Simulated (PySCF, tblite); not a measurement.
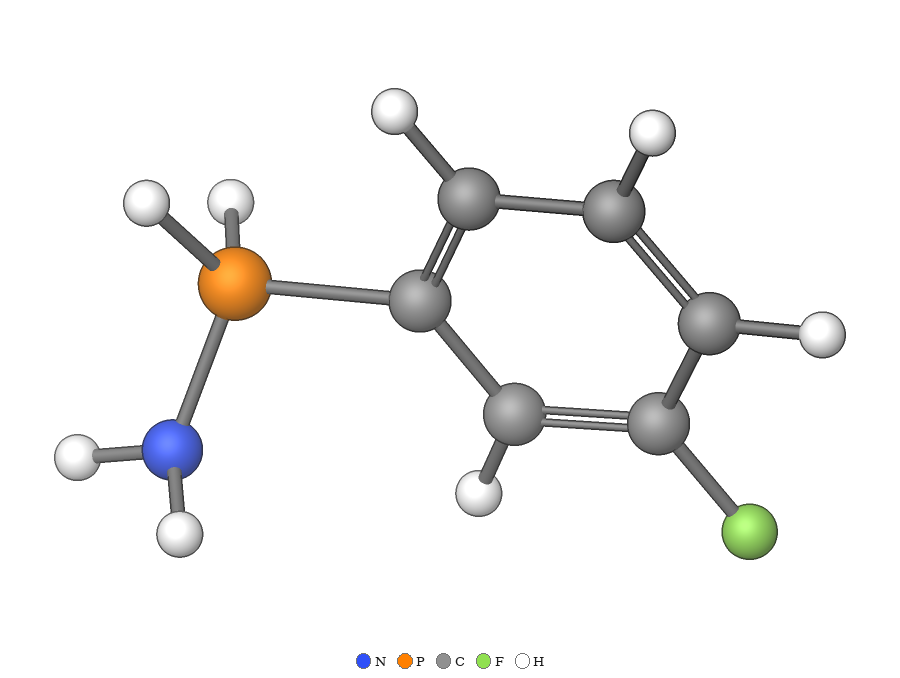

Rendered structure (ball-and-stick style).

State: charge +1, singlet. Computed geometry: GFN2-xTB optimisation. A GFN2-xTB frequency run at this geometry shows a minimum.

Description:

The species is C₆H₈FNP⁺. Its SMILES string is `N[PH2+]c1cccc(F)c1`. Independent rings (smallest set): 1 of 6 members, 1 of them aromatic. Among its groups: C–F bond. This geometry has C1 symmetry. Coordination, clear cases only: 1 P tetrahedral; 6 C trigonal planar.

The parts below concern this one geometry. Atoms keep their numbers from picture to picture.

Bond orders

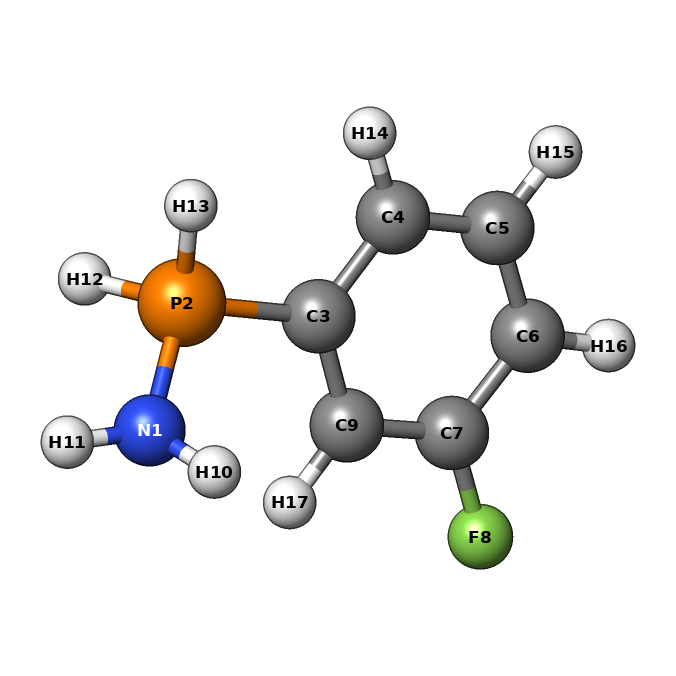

Every bond is drawn as one stick. A GFN2-xTB frequency run at this geometry shows a minimum. Method: PBE0/pcSseg-1 (PySCF 2.14.0).

List the Mayer bond orders of N1–P2, P2–C3, C3–C4, C3–C9, C4–C5, C5–C6, C6–C7, C7–F8, C7–C9 (bonds between heavy atoms, one of each equivalent set).

```csv
bond,Mayer order,length (Å)
N1–P2,1.16,1.633
P2–C3,1.00,1.787
C3–C4,1.36,1.395
C3–C9,1.32,1.394
C4–C5,1.46,1.385
C5–C6,1.42,1.385
C6–C7,1.41,1.389
C7–F8,0.93,1.330
C7–C9,1.45,1.385
```

NMR shielding

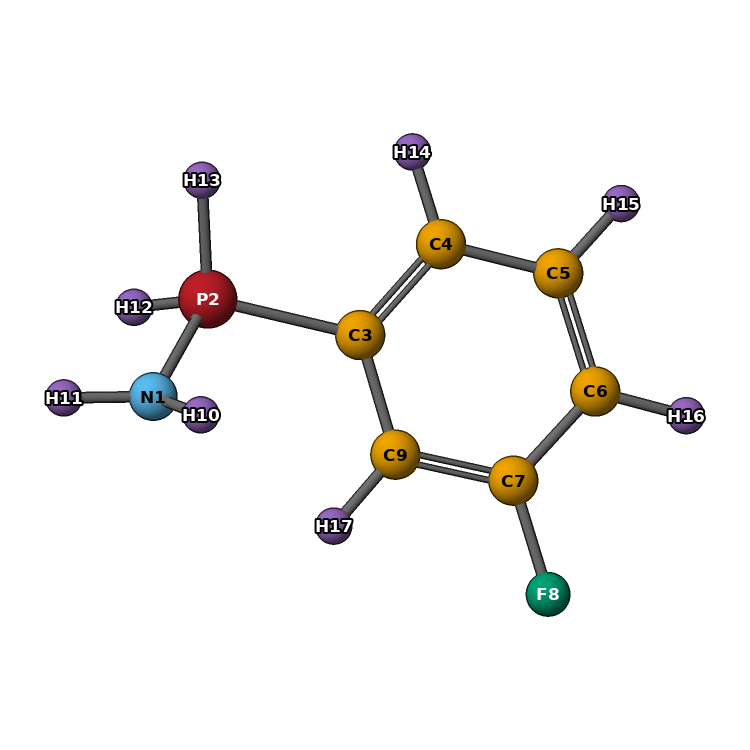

The questions are on isotropic NMR shieldings of the H atoms. A GFN2-xTB frequency run at this geometry shows a minimum. Properties computed with GIAO PBE0/pcSseg-1 NMR shielding, non-relativistic, gas phase (PySCF 2.14.0).

> Which H atom is the most shielded (lowest chemical shift)?

H10 (29.19 ppm).

> Which H atom is the least shielded (highest chemical shift)?

H15 (23.26 ppm).

> How wide is the range of H shifts?

5.93 ppm.

List the isotropic NMR shieldings of the H atoms.

```tsv
atom	σ (ppm)
H10	29.19
H11	28.94
H12	24.12
H13	24.18
H14	23.95
H15	23.26
H16	23.29
H17	23.61
```

Electronic properties

A GFN2-xTB frequency run at this geometry shows a minimum. Level of theory: PBE0/pcSseg-1, gas phase (PySCF 2.14.0).

> Give the HOMO–LUMO gap at this level.

5.71 eV.

> Give the HOMO energy (Kohn–Sham orbital) at this level.

−11.54 eV.

Quadrupole coupling

A GFN2-xTB frequency run at this geometry shows a minimum. Electric field gradients from the ground-state density, PBE0/pcSseg-1 (PySCF 2.14.0), non-relativistic apart from any core potentials.

Give the largest field-gradient component, the quadrupole coupling constant and the asymmetry for 14N at N1 (Q = 20.44 mb), 2H at H10 (Q = 2.86 mb), 2H at H11 (Q = 2.86 mb), 2H at H12 (Q = 2.86 mb), 2H at H13 (Q = 2.86 mb).

```tsv
atom	V_zz (a.u.)	e²qQ/h (MHz)	η
N1	−1.023	−4.91	0.19
H10	0.386	0.259	0.19
H11	0.389	0.261	0.19
H12	0.195	0.131	0.04
H13	0.184	0.123	0.03
```

The geometry is semi-empirical. Around P such bond lengths and angles can be off by a tenth of an ångström or more and by several degrees, and values that hang on the shape move with them.

Wall time with 17 atoms in the input: PBE0/pcSseg-1 NMR shielding in PySCF, 26 s, on one thread of Arm Neoverse V2. The hosts were shared, so the times are rough.
